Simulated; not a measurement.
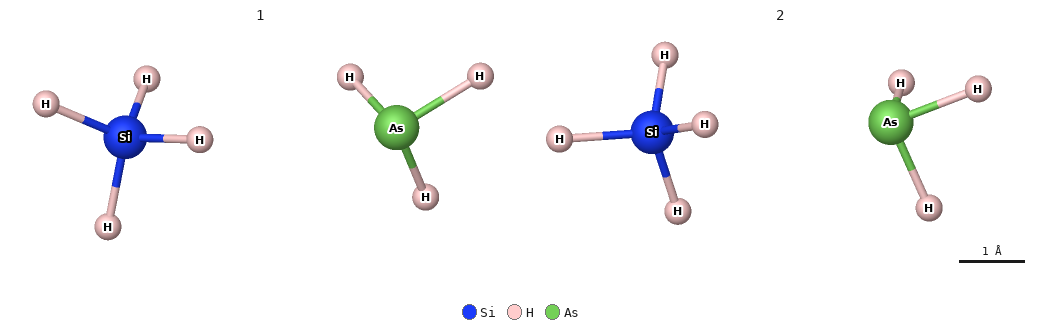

Two geometries of SiAsH7, drawn at one scale. One is the start of a relaxation, the other its converged end. The picture is a ball-and-stick view, seen at a tilt.

Computed with RKS PBE0-D4/def2-TZVP. Settings: force threshold 0.005 eV/Å; at most 200 steps.

Which one is relaxed?

Answer. Structure 2 is the relaxed one. The energy falls by 4.86 kJ/mol in 33 accepted moves (40 points after the start). The largest force component goes from 0.45 to 0.0046 eV/Å. The line search rejected the trial steps at points 4, 12, 23, 24, 31, 33, 35 of the run. The forces were under the threshold at step 21, but the run went on from there. The largest moves after the best rigid fit, 0.82 Å, are those of H atoms. Largest moves by element: H 0.82 Å, As 0.56 Å, Si 0.17 Å. Some distances before and after: As–H 1.541 → 1.521 Å, H–Si 1.501 → 1.484 Å.

Limits of the set-up: the start holds two separate molecules, 3.2 Å apart at their closest, whose relative position is a soft coordinate.

Cost: the PBE0-D4/def2-TZVP relaxation behind this (9 atoms in its input) took 51 s of wall time on 4 threads of Arm Neoverse V1. Launch command: `dft run in.yaml --threads 4 --pin off --events-out ev --progress --plain --max-ram 9574MiB`. The host was shared, so the time is rough. The program was a development build.
